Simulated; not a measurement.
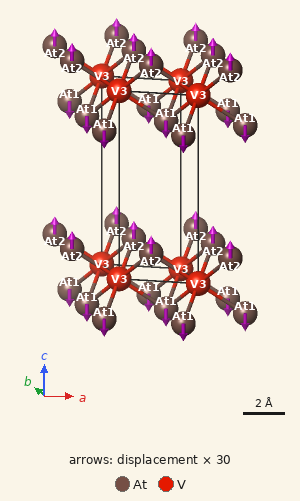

A relaxation of crystalline VAt2 (built on the VI2-type type). The starting structure is drawn; purple arrows show the displacements (the part carried along by the change of the cell is left out), 30 times their true length.

A ball-and-stick model of the cell of the calculation, seen slightly off an axis.

Case: volume × 0.980.

All numbers below come from DFT PBEsol, scalar-relativistic, plane waves, PAW.

The input:
```yaml
crystal:
  lattice:
    - [4.119365644, 0.0, 0.0]
    - [-2.059682822, 3.5674752952, 0.0]
    - [0.0, 0.0, 9.4692531531]
  atoms:
    - { symbol: At, position: [0.6666666667, 0.3333333333, 0.8307104783] }
    - { symbol: At, position: [0.3333333333, 0.6666666667, 0.1692895217] }
    - { symbol: V, position: [0.0, 0.0, 0.0], spin: 2.94 }
basis:
  ecutwfc: 600
  ecutrho_ratio: 5
kpoints:
  mp_grid: { grid: [6, 6, 4] }
hamiltonian:
  xc: pbesol
scf:
  occupations: { method: gaussian, width: 0.05 }
output:
  forces: true
  stress: true
  eigenvalues: true
  populations: true
magnetization:
  spin_polarized: true
relax:
  f_tol: 0.01
  max_steps: 40
  cell: { stress_tol: 0.1, fix: [volume] }
```

Run as
```bash
dft run input.yaml --threads 4 --pin off --max-ram 4096MiB --backend cpu --events-out ev --progress --plain --runs-dir out
```

Question: Describe the change and its energy.

Answer: After 3 accepted moves (4 points after the start) the energy has fallen by 5.0 meV per cell of the calculation. Largest force component: 0.13 eV/Å at the start, 0.0049 eV/Å at the end. The pressure goes from 0.55 to 0.03 GPa. The SCF was repeated once at an unchanged geometry on a basis and grid sized afresh for the cell, which shifted the energy by 0.1 meV per cell of the calculation at most. The largest moves relative to the cell, 0.030 Å, are those of At1 and At2. At1 goes along −c. V stays in place. The drawn cell changes at constant volume: a = b 4.119 → 4.143 Å (+0.6 %), c 9.469 → 9.364 Å (−1.1 %). Some distances before and after: At1–V3 2.868 → 2.886 Å. The space group stays P-3m1 (No. 164). The run took roughly 110 core-seconds on a shared host.

Limits of the set-up: the cutoff lies below the recommended one.
